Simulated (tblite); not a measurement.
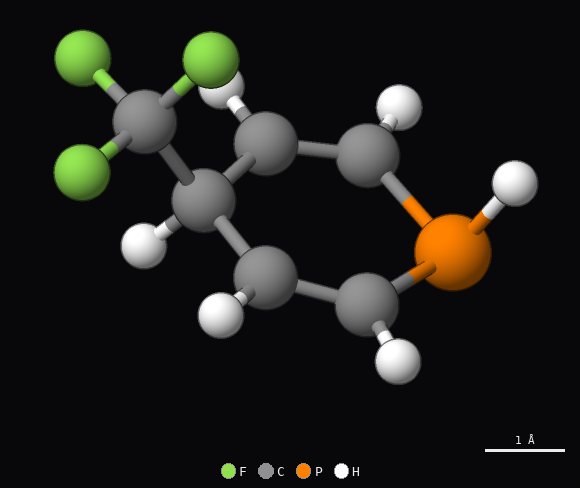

C₆H₆F₃P, before the relaxation. Style: ball-and-stick. Shown from a free direction.

Method: GFN2-xTB geometry optimisation, gas phase in tblite.

```xyz
16

F    -1.4641   -0.7810   -1.6871
C    -1.9137   -0.3236   -0.4984
F    -2.6214   -1.3268    0.0867
F    -2.7713    0.6992   -0.7334
C    -0.7552    0.1201    0.4402
C    -0.0359    1.3201   -0.1535
C     1.2838    1.4916   -0.3456
P     2.5312    0.2403    0.1528
C     1.4712   -1.1499    0.7164
C     0.1298   -1.0529    0.8052
H    -1.2184    0.4634    1.3671
H    -0.6859    2.1389   -0.4513
H     1.6210    2.4188   -0.7819
H     2.8884   -0.2536   -1.1338
H     1.9352   -2.0717    1.0143
H    -0.4023   -1.9239    1.1908
```

Question: Where does the relaxation end?

Answer: H14 moves most after the best rigid fit: 1.08 Å. By element the largest moves are H 1.08 Å, P 0.65 Å, F 0.53 Å, C 0.34 Å. Some distances before and after: C2–C5 1.556 → 1.522 Å, C9–C10 1.348 → 1.325 Å, P8–H14 1.424 → 1.402 Å, C7–P8 1.836 → 1.815 Å. Among the angles between lasting bonds that change: C7–P8–C9 102.0° → 95.5°, C5–C10–C9 128.4° → 122.4°, C9–C10–H16 116.8° → 121.6°. Among other motions, torsion angles change about C5–C10 by about 35°, C5–C6 by about 35°, C7–P8 by about 25°. Over 68 geometry steps the energy falls by 6.14 kcal/mol.

History of the run:

| step | E − E(0), kcal/mol |
| --- | --- |
| 0 | 0.00 |
| 1 | -1.79 |
| 2 | -2.94 |
| 3 | -3.77 |
| 4 | -4.06 |
| 5 | -4.31 |
| 6 | -4.46 |
| 7 | -4.53 |
| 8 | -4.57 |
| 9 | -4.62 |
| 10 | -4.67 |
| 13 | -4.81 |
| 16 | -4.88 |
| 19 | -4.94 |
| 22 | -4.96 |
| 25 | -4.98 |
| 28 | -4.99 |
| 31 | -5.01 |
| 34 | -5.02 |
| 37 | -5.04 |
| 41 | -5.07 |
| 44 | -5.20 |
| 47 | -5.44 |
| 50 | -5.65 |
| 53 | -5.90 |
| 56 | -6.02 |
| 59 | -6.11 |
| 62 | -6.13 |
| 65 | -6.14 |
| 68 | -6.14 |

Final geometry:

```xyz
16

F    -1.9527   -0.7287   -1.4867
C    -2.0601   -0.2402   -0.2423
F    -2.7272   -1.1616    0.4713
F    -2.8683    0.8293   -0.3224
C    -0.7095    0.1009    0.3713
C    -0.0271    1.1658   -0.4509
C     1.2777    1.3861   -0.3856
P     2.3601    0.4640    0.7423
C     1.4509   -1.1012    0.6168
C     0.1339   -1.1447    0.4799
H    -0.9188    0.4917    1.3780
H    -0.6646    1.7321   -1.1150
H     1.7408    2.1658   -0.9731
H     3.3233    0.1406   -0.2242
H     2.0319   -2.0074    0.7076
H    -0.3979   -2.0836    0.4213
```

After the run, drawn alike:

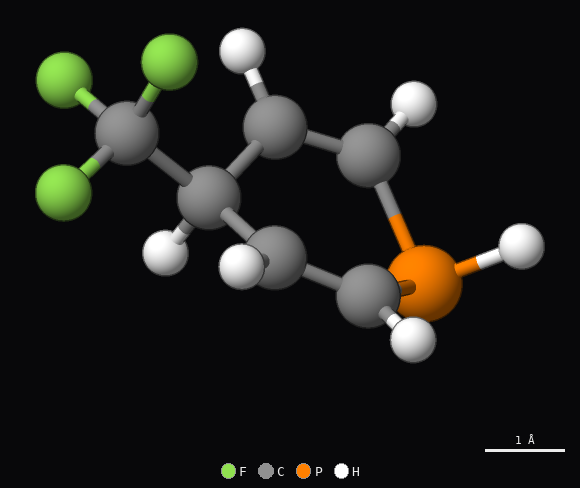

Run time: the GFN2-xTB geometry optimisation behind this (16 atoms in its input) took 0.42 s of wall time on one thread of Arm Neoverse V2, with a peak memory of 0.18 GiB. The host was shared with other jobs.
